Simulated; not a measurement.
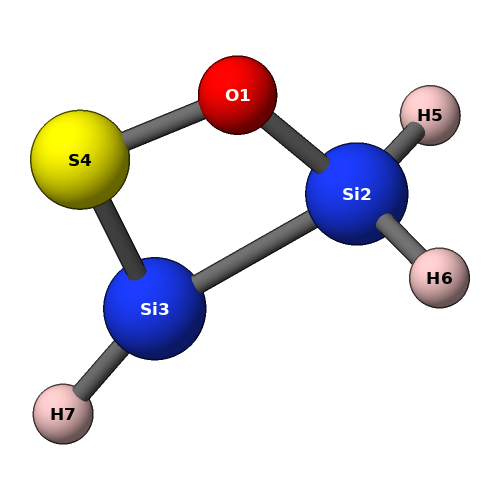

The questions are on Mulliken charges. The species has charge +1 and is a spin singlet. The geometry was computed by an optimisation with PBE-D4/def2-SVP. No frequency run is at hand to confirm it as a minimum. Method: RKS PBE-D4/def2-SVP.

Which atom carries the highest charge (most positive or least negative)?

Answer. Si2 (0.56 e).

And the lowest?

Answer. O1 (−0.45 e).

Give the Mulliken charges atom by atom.

```tsv
atom	value (e)
O1	−0.45
Si2	0.56
Si3	0.27
S4	0.38
H5	0.06
H6	0.06
H7	0.11
```

Mulliken values depend strongly on the basis set and can even reverse the polarity of a bond.

The run behind this (7 atoms in its input) took 17 s of wall time on 2 threads of Arm Neoverse V2. The host was shared, and the program was a development build.
